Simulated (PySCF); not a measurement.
## Electronic structure of C$_{4}$H$_{10}$O$_{2}$Si (SMILES CC(C)OC(=O)[SiH3]) in real space

```xyz
17

C    -1.3858   -1.5578   -0.5681
C    -0.9902   -0.3368    0.2481
C    -1.6886    0.9297   -0.2335
O     0.4365   -0.1777    0.1162
C     1.0995    0.4422    1.0910
O     0.5812    0.8762    2.0919
Si    2.9698    0.5289    0.6836
H    -1.1537   -1.3910   -1.6171
H    -0.8416   -2.4346   -0.2265
H    -2.4516   -1.7407   -0.4636
H    -1.2075   -0.4935    1.3129
H    -2.7644    0.8201   -0.1299
H    -1.4461    1.1136   -1.2780
H    -1.3652    1.7812    0.3604
H     3.1378    0.0435   -0.6825
H     3.6748   -0.3125    1.6490
H     3.3881    1.9211    0.8295
```

Geometry: GFN2-xTB.

All numbers below come from PBE0/def2-SVPD, SCF density, gas phase (PySCF).

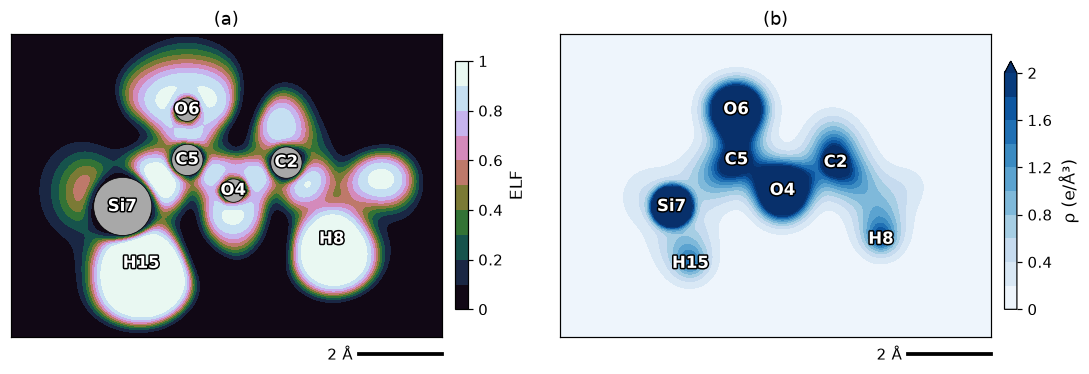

Figure 1. (a) electron localisation function; (b) electron density on the plane of atoms C2, O4 and C5. Grey discs cover the atomic cores in the ELF map.

> Read the bonding off the picture.

- The plane passes through C, O, Si and H nuclei.
- C–O (1.21 Å): the density is about 3.3 e/Å³ at the midpoint; the ELF peaks at about 0.85 between the atoms: a multiple bond.
- C–Si (1.92 Å): ρ at the midpoint is about 0.93 e/Å³; the ELF peaks at about 1 between the atoms: a covalent bond.
- C–O (1.33 Å): the density is about 2.5 e/Å³ at the midpoint; the ELF peaks at about 0.90 between the atoms: a shared but strongly polarised pair.
- Si–H (1.46 Å): the density is about 0.8 e/Å³ at the midpoint; the ELF climbs to about 1 towards the hydrogen, as it does in any bond to H.
- The ELF also peaks beside O4 and O6, away from the bonds: lone-pair regions.

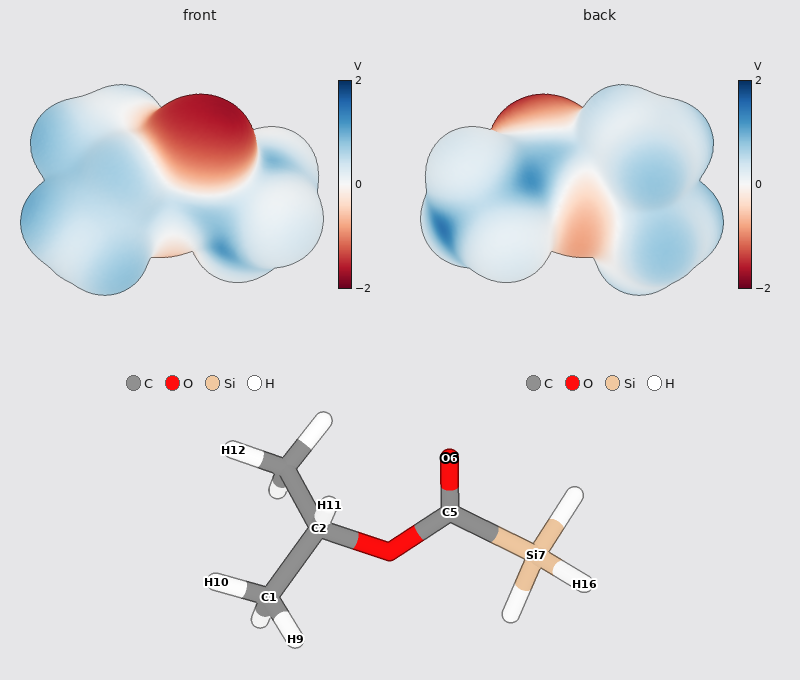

Figure 2. The electrostatic potential painted on the density surface at 0.002 e/bohr³, seen from the front and from behind; red is negative and blue positive. The bare structure is drawn below in the same view.

> Describe the electrostatic potential map.

The most negative region (about −1.7 V) lies over O6, the most positive (about +1.3 V) over Si7. O6 is a likely acceptor of a hydrogen bond.

The TDDFT PBE0/def2-SVPD run behind this (17 atoms in its input) took 92 s of wall time on one thread of Arm Neoverse N1, with a peak memory of 0.86 GiB. The host was shared with other jobs, which can slow a run.
